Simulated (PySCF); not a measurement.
**H₂OSi₃: density, localisation and related maps**

The calculation's input:

```
# O1[Si]2=[SiH][Si@H]12
from pyscf import gto, dft

mol = gto.Mole()
mol.atom = [
    ('O', (-0.625310, 0.030973, -0.462274)),
    ('Si', (1.086145, 0.092785, -0.741173)),
    ('Si', (1.383811, 0.762784, 1.573668)),
    ('Si', (-0.589896, 1.255047, 0.705331)),
    ('H', (2.072482, 2.035433, 2.001650)),
    ('H', (-1.608575, 2.311452, 0.403532)),
]
mol.charge = 0
mol.verbose = 3
mol.max_memory = 3720
mol.spin = 0
mol.basis = 'def2-tzvpd'
mol.build()

calc0 = dft.RKS(mol, xc='pbe0')
calc0 = calc0.density_fit(auxbasis='def2-universal-jkfit')
calc0.conv_tol = 1e-09
calc0.max_cycle = 100
calc0.grids.level = 3
calc0.kernel()
if not calc0.converged:
    calc0 = calc0.newton().run(calc0.mo_coeff, calc0.mo_occ)

e_tot = calc0.e_tot
print(f'total energy: {e_tot:.8f} hartree')
grad = calc0.nuc_grad_method().kernel()
calc0.analyze()
```

Run with:

```sh
OMP_NUM_THREADS=2 python job.py
```

Geometry: PBE0-D3(BJ)/def2-SVP.

These are results of Gaussian-basis quantum chemistry of an isolated molecule with PySCF, energy and nuclear gradient, functional PBE0 in PySCF, not measurements.

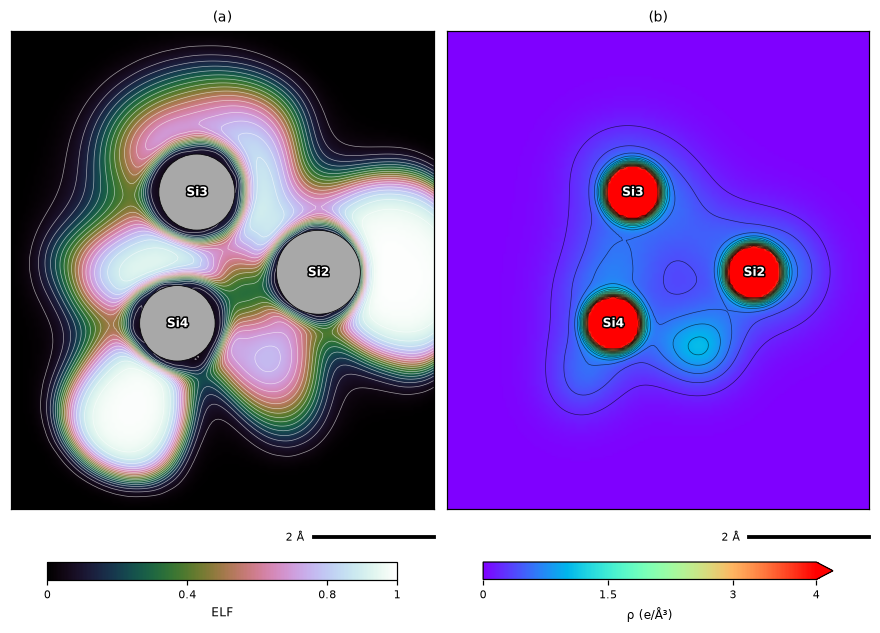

Figure 1. (a) electron localisation function; (b) total electron density on the plane of atoms Si2, Si4 and Si3. Grey discs cover the atomic cores in the ELF map.

Question: Describe what can be read from this map.

Answer: Atoms in the plane: Si. Si–Si (2.21 Å): ρ at the midpoint is about 0.63 e/Å³; the ELF peaks at about 0.90 between the atoms (a covalent bond). Si–Si (2.43 Å): ρ at the midpoint is about 0.49 e/Å³; the ELF peaks at about 0.85 between the atoms: localised, covalent bonding. Si–Si (2.50 Å): ρ is about 0.42 e/Å³ halfway; the ELF is about 0.35 at the midpoint. The ELF also peaks beside Si2, away from the bonds: lone-pair regions.

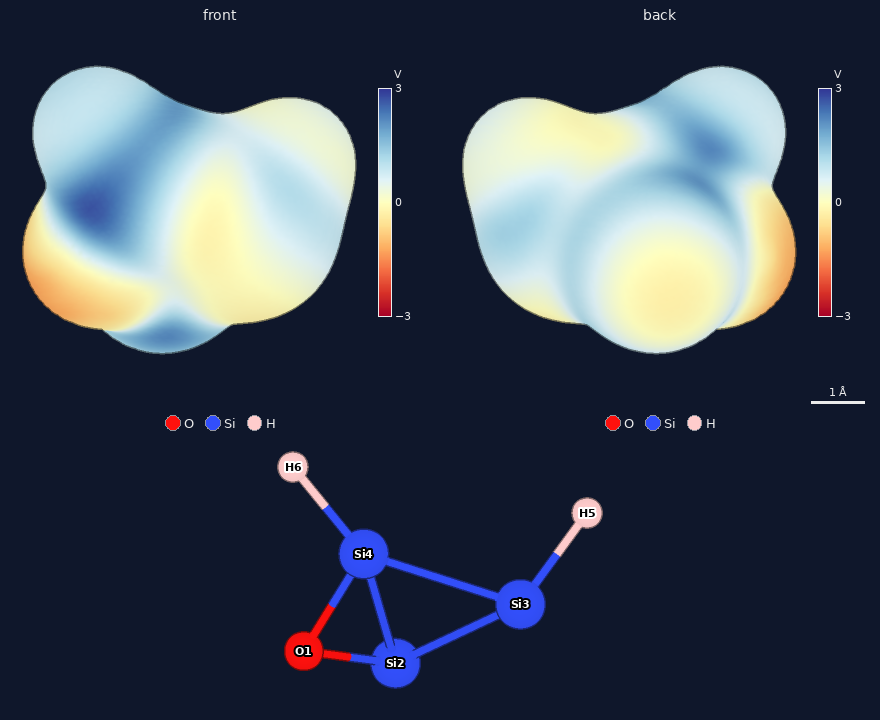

Figure 2. The molecular electrostatic potential painted on the density surface at 0.004 e/bohr³, seen from the front and from behind; the colour scale runs from red (negative) to blue (positive). The bare structure is drawn below in the same view.

Question: Where is the surface potential most negative and most positive?

Answer: The most negative region (about −1.3 V, or −30 kcal/mol for a unit charge) lies over O1, the most positive (about +2.6 V, or +60 kcal/mol for a unit charge) over Si4. O1 is a likely acceptor of a hydrogen bond.

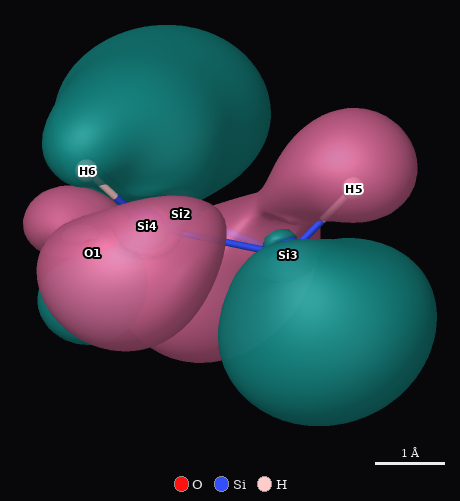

Figure 3. One frontier orbital at ±0.05 Å⁻³ᐟ² (teal and pink are the two phases), seen from one side.

Question: Which orbital is it: HOMO or LUMO?

Answer: The LUMO, at −2.44 eV. Its weight (Hirshfeld) is mainly on Si2 (about 40 %), Si3 (about 30 %), Si4 (about 15 %) and O1 (about 10 %).

Cost: the PySCF run behind this (6 atoms in its input) needed 20 s of wall time on 2 threads of Arm Neoverse V1. The host was shared with other jobs, which can slow a run.
